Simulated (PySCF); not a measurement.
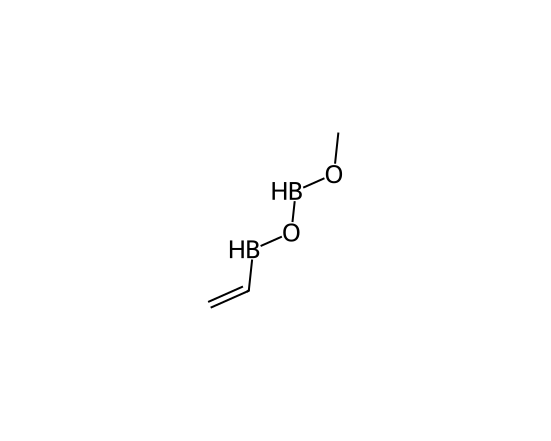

2D structure.

> Write the SMILES.

C=CBOBOC

> What is the molecular formula?

C3H8B2O2.

> An optimisation with GFN2-xTB gave a structure of which point group?

C1. Other conformers may differ.

More results for the same structure follow; atom numbers are the same in all pictures, views and colours differ. The computed structure is the end point of a GFN2-xTB optimisation. No frequency run is at hand to confirm it as a minimum.

## Dipole moment

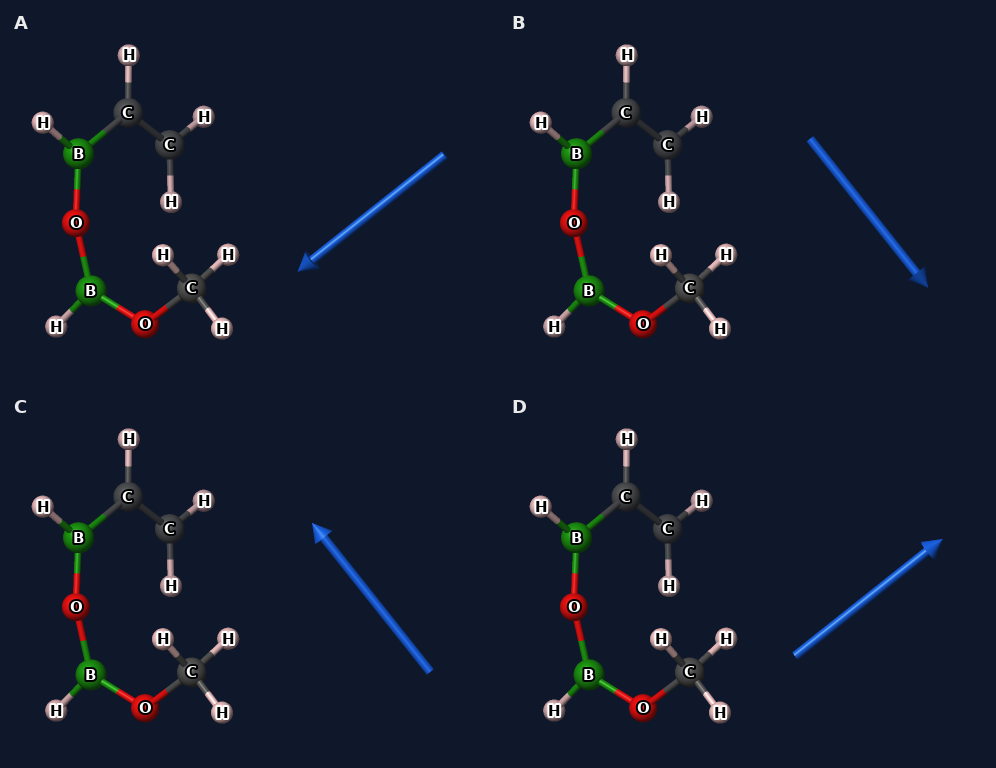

The same molecule four times, each with an arrow. No frequency run is at hand to confirm it as a minimum. Properties computed with CAM-B3LYP/def2-SVPD, gas phase (PySCF 2.14.0).

> Which arrow points along the dipole moment, from the negative to the positive end?

D. The dipole moment is 1.73 D.

## Excitation

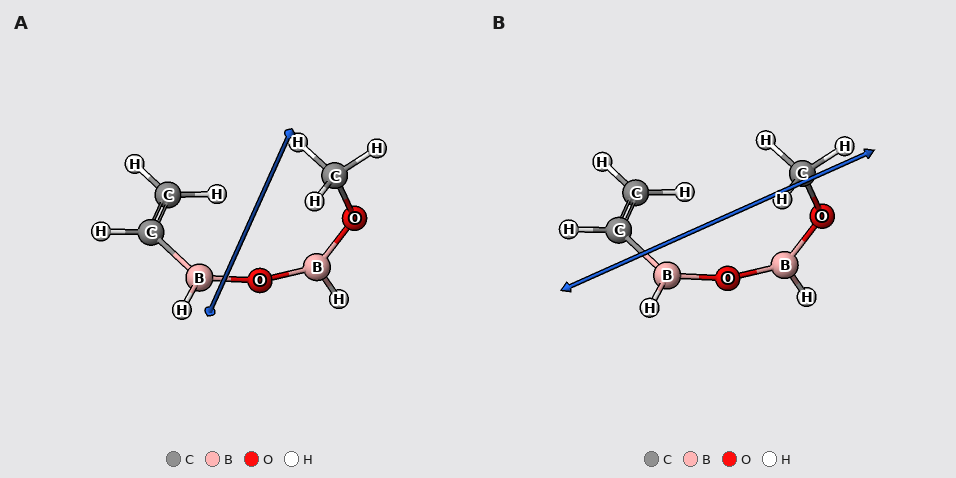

The double arrows show the directions of two transition dipoles from the ground state (lengths mean nothing). No frequency run is at hand to confirm it as a minimum. Properties computed with TDDFT CAM-B3LYP/def2-SVPD, vertical, gas phase, core orbitals frozen in the response (PySCF 2.14.0).

> One belongs to singlet state 5 and one to singlet state 6. Which is which?

A: state 5, 7.74 eV (160 nm), oscillator strength 0.053, mainly HOMO → LUMO+1 (weight 0.55).
B: state 6, 8.00 eV (155 nm), oscillator strength 0.052, of mixed character, with the largest part HOMO−1 → LUMO+1 (weight 0.33).

## Polarisability

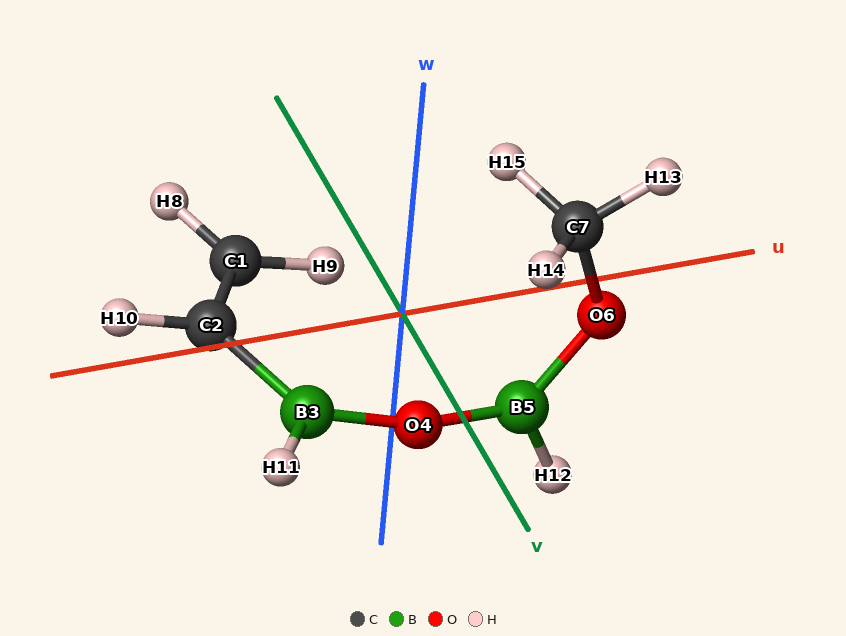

The lines u, v and w are the principal axes of the static dipole polarisability. No frequency run is at hand to confirm it as a minimum. Level of theory: CAM-B3LYP/def2-SVPD (PySCF 2.14.0).

> Along which axis is the molecule most polarisable, and along which least?

Most along u (close to the long direction C2···O6), least along w.

> Give the three principal values.

u 77.3, v 72.7, w 62.1 bohr³; mean 70.7, anisotropy 13.5 bohr³.

The geometry is semi-empirical. Around B such bond lengths and angles can be off by a tenth of an ångström or more and by several degrees, and values that hang on the shape move with them.

The TDDFT CAM-B3LYP/def2-SVPD run behind this (15 atoms in its input) needed 1.7 min on one thread of AMD EPYC, with a peak memory of 0.94 GiB. The host was shared with other jobs, which can slow a run.
